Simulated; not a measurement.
# armchair WS2 nanoribbon (N = 5, bare edges): bands by functional and under strain, part 2 of 4

Wanted: the relaxed geometry and the bands of the armchair WS2 nanoribbon (N = 5, bare edges).

DFT PBE, plane waves, PAW; relaxation of a wire's period (the session's first sound run).

So far. Step 2 (Relaxation of atoms and period): The cell's length comes to 5.461 Å with no moment.

## 3. The wire at its relaxed period

This step: DFT PBE, plane waves, PAW; channels and complex bands of a perfect wire.

At the relaxed period the Bloch states of the perfect wire are found at each energy: those that move forward count the open channels, and those that decay describe how a disturbance dies away inside the wire itself. An energy step of 0.035 eV is under the 0.039 eV that the program asks for its thermal average at 300 K.

Input file input.yaml:

```yaml
crystal:
  lattice:
    - [13.36, 0.0, 0.0]
    - [0.0, 10.14, 0.0]
    - [0.0, 0.0, 5.4605608786]
  atoms:
    - { symbol: W, position: [0.281149278, 0.5, 0.034091636] }
    - { symbol: W, position: [0.5, 0.5, 0.984162857] }
    - { symbol: W, position: [0.718850722, 0.5, 0.034091636] }
    - { symbol: S, position: [0.253242049, 0.657791003, 0.323613086] }
    - { symbol: S, position: [0.253242049, 0.342208997, 0.323613086] }
    - { symbol: S, position: [0.5, 0.647007559, 0.335635914] }
    - { symbol: S, position: [0.5, 0.352992441, 0.335635914] }
    - { symbol: S, position: [0.746757951, 0.657791003, 0.323613086] }
    - { symbol: S, position: [0.746757951, 0.342208997, 0.323613086] }
    - { symbol: W, position: [0.372285014, 0.5, 0.510101278] }
    - { symbol: W, position: [0.627714986, 0.5, 0.510101278] }
    - { symbol: S, position: [0.381922383, 0.661402321, 0.823765119] }
    - { symbol: S, position: [0.381922383, 0.338597679, 0.823765119] }
    - { symbol: S, position: [0.618077617, 0.661402321, 0.823765119] }
    - { symbol: S, position: [0.618077617, 0.338597679, 0.823765119] }
kpoints:
  mp_grid: { grid: [1, 1, 15] }
  band_path: { path: ["Γ", Z], npoints: 50 }
scf:
  occupations: { method: fermi_dirac, width: 0.05 }
hamiltonian:
  xc: pbe
output:
  transmission:
    e_range: [-2, 2]
    de: 0.035
    kmesh: [1, 1]
    reduced_basis: true
    leads: [[0, 0]]
  dos: { e_range: [-5, 4] }
  write_potential: true
  write_density: true
  volumetric_format: npy
  elf: true
```

On the command line:

```sh
$ dft run input.yaml --threads 8 --pin off --max-ram 16384MiB --backend cpu --events-out ev --progress --plain --runs-dir out
```

Numbers of over 12 decimals in the logs are rounded to 6 here.

The log of the run:

```text
[...]
Crystal: 15 atoms, lattice volume = 739.744 Å³
Basis set: ecut = 420 eV, 14423 PW (Γ)
Bands: 80, of which v1, the nominal top of the filled ones, is band 65 counted from 1 (64 counted from 0)
Symmetry: 4 space group operations
[...]
k-points: 8 of 15 (time reversal used)
[...]
SCF iter   1: F=—  HF=-60948.955938 eV  |F-HF|=—  |Δ(HF+E_count)|=         —  Δρ=8.25e-3  dr2=6.50e-1  ethr=1.77e-3  ⟨swp⟩=8.0  Hψ=2886  notcnv=0  defer=5
[...]
SCF iter  11: F=-60948.901037 eV  HF=-60948.901037 eV  |F-HF|=4.54e-8  |Δ(HF+E_count)|=   6.26e-8  Δρ=1.73e-6  dr2=6.15e-8  ethr=7.69e-11  ⟨swp⟩=10.2  Hψ=1843  notcnv=0
SCF 1 converged in 11 iterations: F = -60948.901037 eV  dr2 = 6.15e-8
[...]
NSCF: frozen V_eff on 51 k-points
transmission: 7 of 42 steps passed
transmission: 14 of 42 steps passed
[...]
transmission: 42 of 42 steps passed
WARN: The output density's exchange-correlation potential varies sharply where the density is thin. Do not read a vacuum level from v_tot or v_xc, or from such a field of the output density. On a cell that repeats whose density bears no net charge and no dipole along the vacuum's axis use v_es (v_loc + v_h of the components); under efield.dipole_correction with no amplitude use v_es + v_field, which holds any externa [...]
Second SCF, for the conductance: iteration 1, dr2 1.849e-5 eV
Second SCF, for the conductance: iteration 2, dr2 1.724e-5 eV
Second SCF, for the conductance: iteration 3, dr2 2.597e-6 eV
Second SCF, for the conductance: iteration 4, dr2 8.001e-7 eV
Second SCF, for the conductance: iteration 5, dr2 4.462e-8 eV
transmission: 7 of 42 steps passed
transmission: 14 of 42 steps passed
[...]
transmission: 42 of 42 steps passed
SCF converged after 11 iterations
Free energy (F): -60948.901037 eV
[...]
Internal energy: -60948.896193 eV  (E = F + TS)
E sigma→0 (E₀):  -60948.898615 eV
Entropy (-TS):   -0.004844 eV (-0.323 meV/atom)
Fermi energy:    0.835455 eV
[...]
--- Band table (eV; the first three rows and the last of 8) ---
  k-point 0: bands = [... 61 lower, 0.0340, 0.1116, 0.3781, 0.4946, 1.0129, 1.2226, 1.3453, 1.4321, ... 11 higher]
  k-point 1: bands = [... 61 lower, 0.0141, 0.1170, 0.3992, 0.5079, 1.0556, 1.2341, 1.3393, 1.4330, ... 11 higher]
  k-point 2: bands = [... 61 lower, -0.0285, 0.1352, 0.4431, 0.5263, 1.1713, 1.2812, 1.3223, 1.4366, ... 11 higher]
  k-point 7: bands = [... 61 lower, -0.0908, 0.2668, 0.5271, 0.5554, 1.2413, 1.4571, 1.6262, 1.7184, ... 11 higher]
--- Transmission ---
  basis      : 1181 plane waves across, 7 finite elements along
  points     : 1, standing for a mesh of 1 x 1
  filling    : by a second SCF (5 iterations) under fermi_dirac of width 0.025852 eV on a mesh of 1 x 1 x 17, whose Fermi level is 0.812395 eV
  energies   : 115 from -2.000000 to 1.990000 eV about the Fermi level, 0.035000 eV apart; the leads are filled to 0.000000 eV, and channels, transmission and decay are at -0.005000 eV
  crystal 0  : S10W5, at the sites [0, 0], period 5.4606 Å: whole cells are its period
    offset         : up to 0.0000 Å between an atom of the period and one for which it stands
    filled         : 0.0 meV under the level at which it is neutral
    channels       : 0.000000e0 a spin
    conductance    : 3.1457e10 S/m² at 300 K; may be off by some 0.5 % by where its bands' edges are placed, 0.1 % from the distance to neutral
    slowest decay  : 0.1573 /Å at (0.0000, 0.0000)
```

Run time: 16 min. Hardware: 8 threads of Arm Neoverse V1, shared host; peak memory 3.7 GiB; 75 min of CPU time.

Numbers from this step:

```yaml
energy_at_zero_smearing: -60948.8986 eV
channels_at_the_energy_nearest_the_fermi_level_one_spin: 0
conductance_of_the_lead_as_this_run_defines_it: 5.50e-4 G₀
slowest_decay_in_the_lead_at_the_energy_nearest_the_fermi_level: 0.1573 Å⁻¹
band_gap: 0.4479 eV
```

The open channels of the lead, one spin by energy, zero at the Fermi level:

```tsv
energy (eV)	open channels of the lead, one spin
-2.000	2
-1.790	2
-1.615	2
-1.405	3
-1.195	0
-0.985	1
-0.810	1
-0.600	1
-0.390	1
-0.215	0
-0.005	0
0.205	1
0.415	2
0.590	2
0.800	2
1.010	0
1.185	1
1.395	2
1.605	1
1.815	0
```

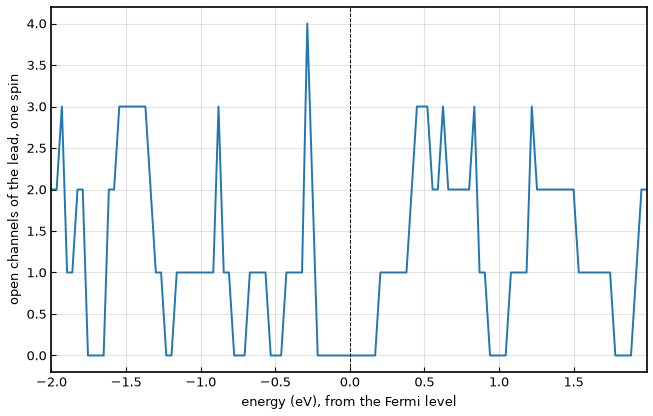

Open channels of the lead, one spin against energy.

The slowest values at each energy, most degenerate partners merged, listed up to 1.5 1/Å. Im kz of the slowest decaying states against energy, zero at the Fermi level:

```tsv
energy (eV)	decay 1 (Å⁻¹)	decay 2 (Å⁻¹)	decay 3 (Å⁻¹)	decay 4 (Å⁻¹)
-2.0000	0.0505	0.0834	0.109	0.170
-1.7550	0.0984	0.107	0.119	0.136
-1.5100	0.214	0.222	0.246	0.251
-1.2650	0.0651	0.0962	0.208	0.243
-0.9850	0.169	0.183	0.206	0.215
-0.7400	0.0891	0.189	0.189	0.193
-0.4950	0.105	0.165	0.178	0.255
-0.2500	0.114	0.202	0.226	0.311
-0.0050	0.157	0.191	0.215	0.322
0.2400	0.181	0.243	0.307	0.323
0.4850	0.215	0.244	0.286	0.299
0.7650	0.117	0.266	0.276	0.282
1.0100	0.0970	0.101	0.244	0.305
1.2550	0.0376	0.268	0.333	0.356
1.5000	0.201	0.294	0.361	0.369
1.7450	0.208	0.255	0.273	0.314
```

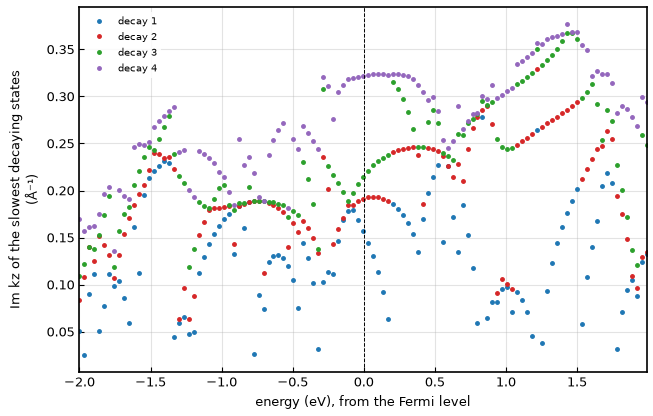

Im kz of the slowest decaying states, plotted against energy.

Electronic bands along the path, in eV, zero at the Fermi level:

```tsv
point	band 62	band 63	band 64	band 65	band 66	band 67	band 68	band 69
Γ	-0.80	-0.72	-0.46	-0.34	0.18	0.39	0.51	0.60
Z	-0.93	-0.57	-0.31	-0.28	0.41	0.62	0.79	0.89
```

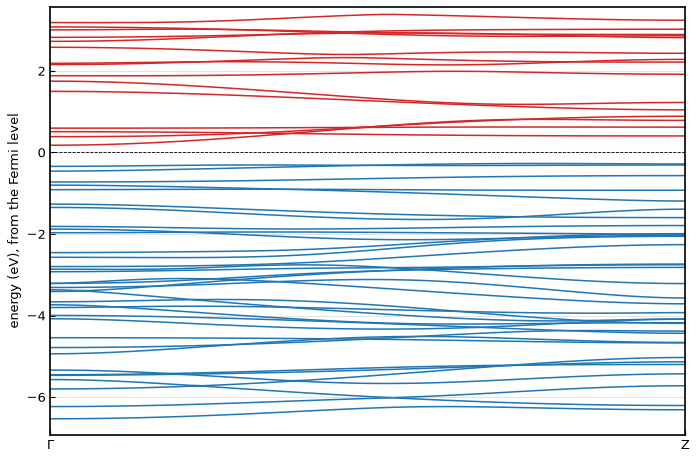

Electronic bands along the path; lines of filled and empty bands in two colours.

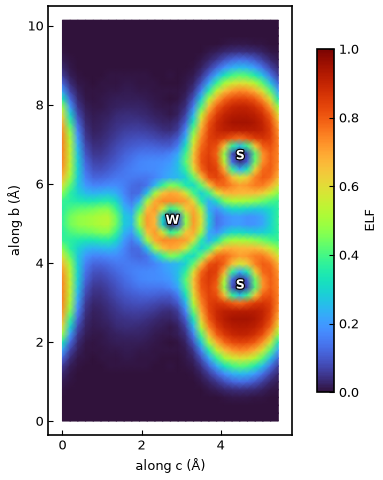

ELF in the cb plane at fractional x = 0.372, with atoms of W and S within 0.2 Å of it. It is the smooth field of the valence electrons, not physical close to the nuclei.

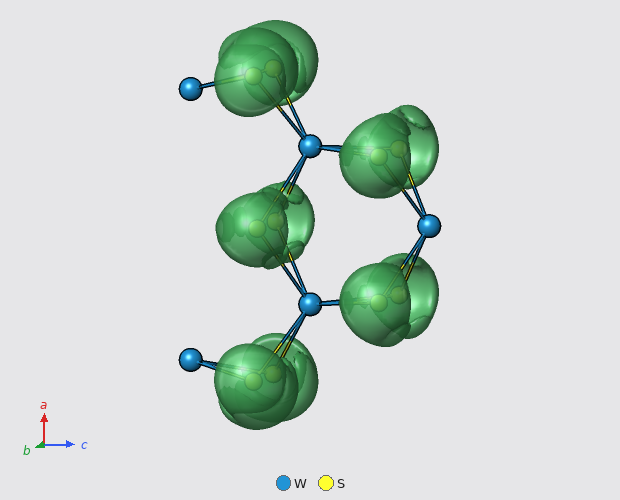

Surface of ELF = 0.85.

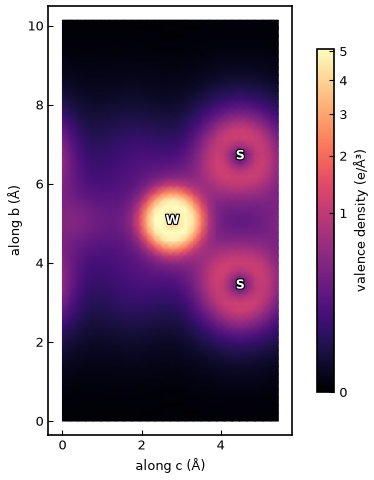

Valence density in the cb plane at fractional x = 0.372, with atoms of W and S within 0.2 Å of it. It is the smooth field of the valence electrons, not physical close to the nuclei. The colour scale is stretched toward low values.

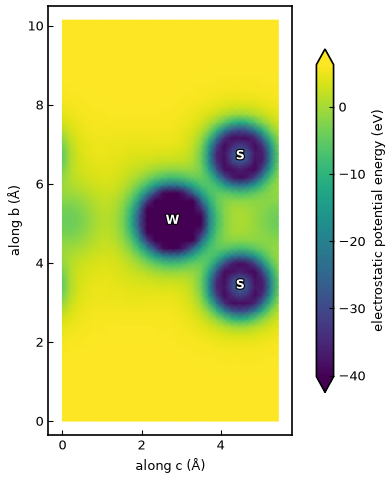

Electrostatic potential energy in the cb plane at fractional x = 0.372, with atoms of W and S within 0.2 Å of it. With pseudopotentials it is smooth inside the atoms' cores, unlike the true potential.

By hand: the program gives 3.1457 × 10^10 S/m² over the cell's cross-section of 135.47 Å² = 1.355 × 10^-18 m², so one cell conducts 4.261 × 10^-8 S. Divided by G0 = 2e²/h = 7.748 × 10^-5 S this is 5.5e-4 G0, a resistance of 23466 kΩ.

At the computed energy nearest the Fermi level there are 0 channels a spin, and the thermal average gives 5.5e-4 G₀; the gap is 0.45 eV.

## 4. Levels at the same atoms, level LDA, cutoff 420 eV

This step: DFT LDA, plane waves, PAW; bands of a perfect wire at the PBE geometry.

The atoms stay at the PBE geometry and the functional changes. At fixed atoms LDA and the gradient-corrected functionals usually give like bands; this run checks that. Against the first PBE run of this kind, the mesh along the wire has 11 points against 15.

input.yaml, as its differences from that of step 3:

```diff
@@ -22,3 +22,3 @@
 kpoints:
-  mp_grid: { grid: [1, 1, 15] }
+  mp_grid: { grid: [1, 1, 11] }
   band_path: { path: ["Γ", Z], npoints: 50 }
@@ -27,14 +27,2 @@
 hamiltonian:
-  xc: pbe
-output:
-  transmission:
-    e_range: [-2, 2]
-    de: 0.035
-    kmesh: [1, 1]
-    reduced_basis: true
-    leads: [[0, 0]]
-  dos: { e_range: [-5, 4] }
-  write_potential: true
-  write_density: true
-  volumetric_format: npy
-  elf: true
+  xc: lda
```

The log of the run:

```text
[...]
Crystal: 15 atoms, lattice volume = 739.744 Å³
Basis set: ecut = 420 eV, 14423 PW (Γ)
Bands: 80, of which v1, the nominal top of the filled ones, is band 65 counted from 1 (64 counted from 0)
Symmetry: 4 space group operations
[...]
k-points: 6 of 11 (time reversal used)
[...]
SCF iter   1: F=—  HF=-59347.901589 eV  |F-HF|=—  |Δ(HF+E_count)|=         —  Δρ=9.04e-3  dr2=8.72e-1  ethr=1.77e-3  ⟨swp⟩=7.7  Hψ=2130  notcnv=0  defer=3
[...]
SCF iter  11: F=-59347.771176 eV  HF=-59347.771176 eV  |F-HF|=2.36e-8  |Δ(HF+E_count)|=   7.55e-8  Δρ=1.20e-6  dr2=3.80e-8  ethr=7.69e-11  ⟨swp⟩=10.5  Hψ=1360  notcnv=0
SCF 1 converged in 11 iterations: F = -59347.771176 eV  dr2 = 3.80e-8
[...]
SCF converged after 11 iterations
Free energy (F): -59347.771176 eV
[...]
Internal energy: -59347.763281 eV  (E = F + TS)
E sigma→0 (E₀):  -59347.767229 eV
Entropy (-TS):   -0.007895 eV (-0.526 meV/atom)
Fermi energy:    0.576574 eV
[...]
--- Band table (eV; the first three rows and the last of 6) ---
  k-point 0: bands = [... 61 lower, -0.1983, -0.0978, 0.1528, 0.2586, 0.7260, 0.9267, 1.0470, 1.1358, ... 11 higher]
  k-point 1: bands = [... 61 lower, -0.2320, -0.0870, 0.1881, 0.2828, 0.8047, 0.9495, 1.0340, 1.1362, ... 11 higher]
  k-point 2: bands = [... 61 lower, -0.2740, -0.0496, 0.2491, 0.2964, 0.9995, 1.0017, 1.0522, 1.1418, ... 11 higher]
  k-point 5: bands = [... 61 lower, -0.3006, 0.0701, 0.2967, 0.3283, 0.9242, 1.1579, 1.3736, 1.4438, ... 11 higher]
```

Run time: 30 s. Hardware: 8 threads; peak memory 3.5 GiB; 4 min of CPU time.

Numbers from this step:

- energy at zero smearing: -59347.7672 eV
- band gap: 0.3895 eV

The electronic bands at the labelled points (eV, zero at the Fermi level):

```tsv
point	band 62	band 63	band 64	band 65	band 66	band 67	band 68	band 69
Γ	-0.77	-0.67	-0.42	-0.32	0.15	0.35	0.47	0.56
Z	-0.88	-0.50	-0.28	-0.25	0.35	0.58	0.79	0.88
```

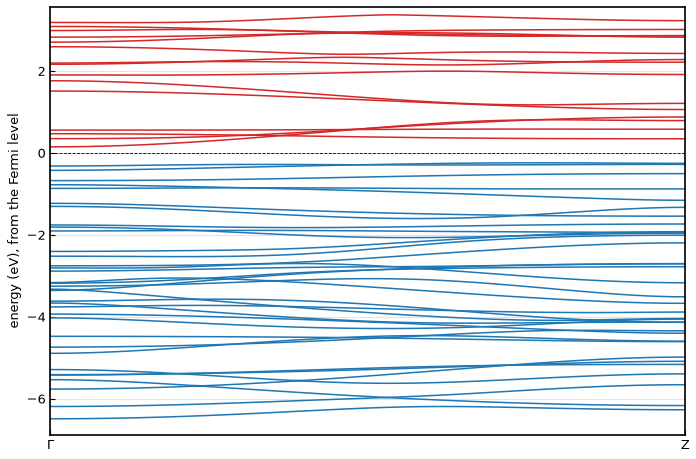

Electronic bands along the path; lines of filled and empty bands in two colours.

The gap is 0.390 eV, against 0.448 eV under PBE at the relaxed period.

## 5. Another level of theory, level PBEsol, cutoff 420 eV

This step: DFT PBEsol, plane waves, PAW; bands of a perfect wire at the PBE geometry.

The atoms stay at the PBE geometry and the functional changes. At fixed atoms LDA and the gradient-corrected functionals usually give like bands; this run checks that. Against the first PBE run of this kind, the mesh along the wire has 11 points against 15.

input.yaml, as its differences from that of step 4:

```diff
@@ -27,2 +27,2 @@
 hamiltonian:
-  xc: lda
+  xc: pbesol
```

The log of the run:

```text
[...]
Crystal: 15 atoms, lattice volume = 739.744 Å³
Basis set: ecut = 420 eV, 14423 PW (Γ)
Bands: 80, of which v1, the nominal top of the filled ones, is band 65 counted from 1 (64 counted from 0)
Symmetry: 4 space group operations
[...]
k-points: 6 of 11 (time reversal used)
[...]
--- Band table (eV; the first three rows and the last of 6) ---
  k-point 0: bands = [... 61 lower, -0.0183, 0.0724, 0.3309, 0.4454, 0.9434, 1.1470, 1.2648, 1.3527, ... 11 higher]
  k-point 1: bands = [... 61 lower, -0.0514, 0.0830, 0.3654, 0.4672, 1.0227, 1.1711, 1.2530, 1.3541, ... 11 higher]
  k-point 2: bands = [... 61 lower, -0.1062, 0.1189, 0.4257, 0.4780, 1.2203, 1.2215, 1.2742, 1.3615, ... 11 higher]
  k-point 5: bands = [... 61 lower, -0.1335, 0.2327, 0.4735, 0.5034, 1.1530, 1.3774, 1.5720, 1.6596, ... 11 higher]
[key lines of the parts left out:]
SCF converged after 10 iterations
Free energy (F): -60135.873379 eV
Fermi energy:    0.774374 eV
```

The job ended after 30 s (8 threads; peak memory 3.5 GiB; 4 min of CPU time).

The gap is 0.431 eV, against 0.448 eV under PBE at the relaxed period.

## 6. Levels at the same atoms, level r2SCAN, cutoff 500 eV

This step: DFT r2SCAN, plane waves, PAW; bands of a perfect wire at the PBE geometry.

The atoms stay at the PBE geometry and the functional changes. r2SCAN also reads the kinetic-energy density; it often gives larger moments and wider gaps than PBE, at a higher cost. Against the first PBE run of this kind, the cutoff is 500 eV against 420 and the mesh along the wire has 11 points against 15.

input.yaml, as its differences from that of step 5:

```diff
@@ -27,2 +27,2 @@
 hamiltonian:
-  xc: pbesol
+  xc: r2scan
```

The log of the run:

```text
[...]
Crystal: 15 atoms, lattice volume = 739.744 Å³
Basis set: ecut = 500 eV, 18759 PW (Γ), exchange–correlation on 400×300×160 points (64 copies of the dense FFT grid, shifted against one another)
Bands: 80, of which v1, the nominal top of the filled ones, is band 65 counted from 1 (64 counted from 0)
Symmetry: 4 space group operations
[...]
k-points: 6 of 11 (time reversal used)
[...]
--- Band table (eV; the first three rows and the last of 6) ---
  k-point 0: bands = [... 61 lower, -0.1635, -0.0864, 0.1486, 0.3015, 1.0161, 1.2239, 1.3842, 1.4767, ... 11 higher]
  k-point 1: bands = [... 61 lower, -0.2021, -0.0761, 0.1915, 0.3183, 1.0917, 1.2485, 1.3757, 1.4806, ... 11 higher]
  k-point 2: bands = [... 61 lower, -0.2735, -0.0433, 0.2663, 0.3290, 1.2829, 1.3428, 1.3529, 1.4928, ... 11 higher]
  k-point 5: bands = [... 61 lower, -0.2991, 0.0587, 0.3454, 0.3688, 1.3062, 1.5156, 1.5744, 1.6647, ... 11 higher]
[key lines of the parts left out:]
SCF converged after 11 iterations
Free energy (F): -61049.285675 eV
Fermi energy:    0.740717 eV
```

The job ended after 54 s (8 threads; peak memory 5.3 GiB).

The gap is 0.642 eV, against 0.448 eV under PBE at the relaxed period.

## 7. Comparing the runs

Times are for 8 threads of Arm Neoverse V1, shared host. The runs compared:

```tsv
no.	level	band gap (eV)	time	memory (GiB)
1	LDA	0.3895	30 s	3.5
2	PBEsol	0.4315	30 s	3.5
3	r2SCAN	0.6419	54 s	5.3
```

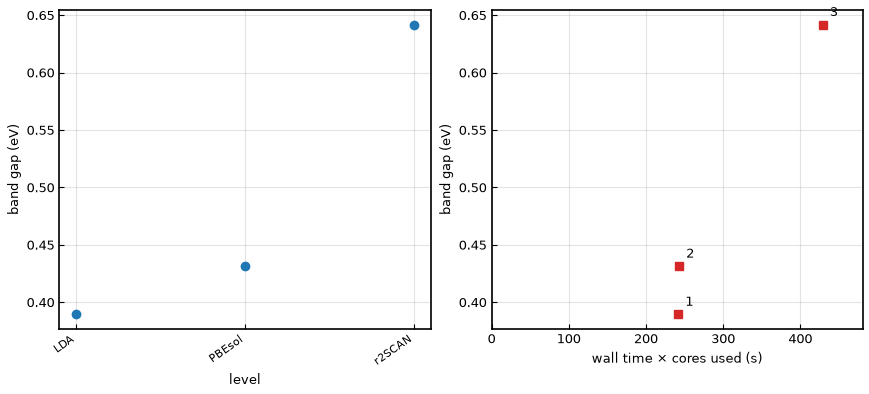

The series as plots; the last panel sets the first result against cost, with the runs numbered as in the table.

[end of part 2 of 4]

[Logs are printed without paths, hosts, clocks, repeated set-up lines and the standing remarks that a program may print on its own settings, such as how far it seeks lower states.]

[Hosts, paths, dates, database ids (printed as entryN), source tags and the programs' standing remarks are cut or masked in the printed files.]
